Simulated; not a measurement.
**Single-point calculation, with input and output: Ge2H6O**

- system: Ge2H6O, SMILES [GeH3][O][GeH3]
- method: RPA (wB97M-V)/6-31G**, RKS, sfX2C

The geometry comes from this level: PBE0-D4/def2-TZVP.

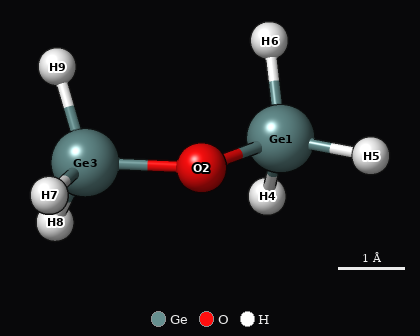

*The structure as given in the input (ball-and-stick view, seen at a tilt; atoms are numbered from 1 in the order of the input). Sticks mark near contacts.*

Bond lengths as drawn: Ge–H 1.53 to 1.54 Å and Ge–O 1.77 Å.

Input
```yaml
basis:
  gaussian:
    orbitals: 6-31G_st__st_.json
    final_grid: {core_spheres: 12, valence_spheres: 10, degree: 35}
    symmetry_tolerance_ang: 0.01
crystal:
  periodic: [false, false, false]
  atoms:
    - symbol: Ge
      position_ang: [-0.704900, 1.073600, -0.927500]
    - symbol: O
      position_ang: [0.733800, 0.211500, -0.351600]
    - symbol: Ge
      position_ang: [0.808100, -1.058800, 0.883400]
    - symbol: H
      position_ang: [-1.697600, 0.059600, -1.529300]
    - symbol: H
      position_ang: [-0.201600, 2.057700, -1.990100]
    - symbol: H
      position_ang: [-1.360800, 1.813600, 0.254700]
    - symbol: H
      position_ang: [2.286800, -1.450400, 0.988000]
    - symbol: H
      position_ang: [-0.056800, -2.253600, 0.435800]
    - symbol: H
      position_ang: [0.281300, -0.499800, 2.219600]
hamiltonian:
  xc: {name: wB97M-V}
  pseudopotentials: {relativity: scalar}
correlation:
  method: rpa
accuracy: high
scf:
  omitted_lower_state_checks: [stability]
output: {orbitals: {seedname: orbitals}}
```

Command:
```bash
dft run molecule.yaml --threads 1 --pin off --max-ram 2610MiB --events-out events.jsonl --progress --plain --runs-dir runs
```

What the program printed
```
Functional definition: wB97M-V
  name "wB97M-V"
  parameter omega = 0.3/bohr
  parameter cx = 0.15
  parameter cx01 = 1.007
  parameter cx10 = 0.259
  parameter css00 = 0.443
  parameter css04 = -1.437
  parameter css10 = -4.535
  parameter css20 = -3.390
  parameter css43 = 4.278
  parameter cos00 = 1.000
  parameter cos10 = 1.358
  parameter cos20 = 2.924
  parameter cos21 = -8.812
  parameter cos60 = -1.390
  parameter cos61 = 9.142
  parameter b = 6.0
  parameter c = 0.01
  gx(w, u) = 1 - cx + cx01*u + cx10*w
  gss(w, u) = css00 + css04*u^4 + css10*w + css20*w^2 + css43*w^4*u^3
  gos(w, u) = cos00 + cos10*w + (cos20 + cos21*u)*w^2 + (cos60 + cos61*u)*w^6
  exchange = spin_sum(e_x_unif_sr(omega)*gx(b97_w, b97_u_x)) + cx*exact_x_sr(omega) + exact_x_lr(omega)
  correlation = spin_sum(e_c_pw_mod_same_spin*gss(b97_w, b97_u_same))
      + integral(e_c_pw_mod_opposite_spin*gos(b97_w_opposite, b97_u_opposite)) + vv10(b, c)
these checks for a lower state are left out or cut short: stability
2405 factors; integrals over basis functions are off by at most 1.2e-8 eV
422 factors; integrals over basis functions are off by at most 1.7e-9 eV
mean field evaluation 1: about -116103.0354 eV, gradient 4.8e1 eV
mean field evaluation 2: about -116103.0823 eV, gradient 4.8e1 eV
mean field evaluation 4: about -116107.0823 eV, gradient 2.1e0 eV
mean field evaluation 8: about -116107.1000 eV, gradient 3.6e-2 eV
mean field evaluation 16: about -116107.1000 eV, gradient 1.3e-5 eV
mean field -116107.10002275 eV, -4266.8572256171 hartree, gradient 1.5e-8 eV, S^2 0.000000; 0 other end points of the search recorded, 0 dependent functions left out
19 core orbitals not correlated: weight in the atoms' cores, before any rotation towards them, 1.000 or more for the frozen orbitals, at most 0.000 for the correlated occupied ones
reference -116011.46059403 eV, -4263.3425414383 hartree; 20, 20 occupied and 76, 76 virtual orbitals, 2405 factors
Total energy: -116036.27758409 eV, -4264.2545490015 hartree
Relativity: scalar
Checks for a lower state left out: stability
```

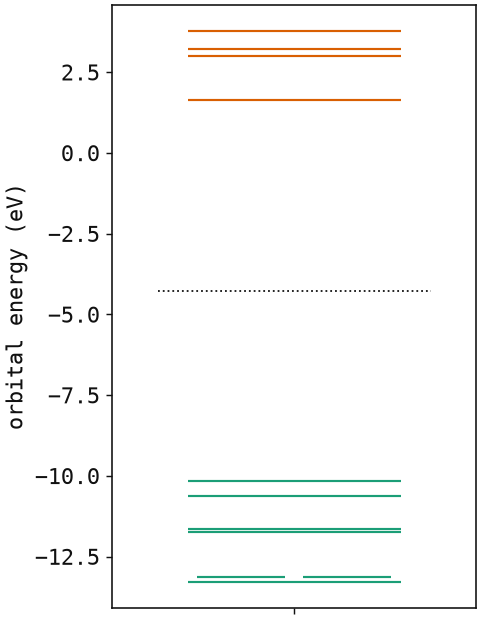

*Orbital energies near the frontier (SCF reference); the dotted line parts filled from empty levels, and levels within 0.02 eV of each other stand side by side.*

Highest filled −10.17 eV, lowest empty 1.63 eV, 11.80 eV apart.

Key numbers

| quantity | value |
| --- | --- |
| outcome | converged |
| total energy | −4264.254549 hartree |
| SCF energy | −4266.857226 hartree |
| correlation energy | −0.912008 hartree |
| basis functions | 115 |
| HOMO of the SCF reference | −10.17 eV |
| LUMO of the SCF reference | 1.63 eV |
| hardware | 1 thread of Arm Neoverse V1, 24 GiB of memory available, shared host |
| wall time | 65 s |
| peak memory | 0.56 GiB |

Notes on the run: basis not made for relativity.
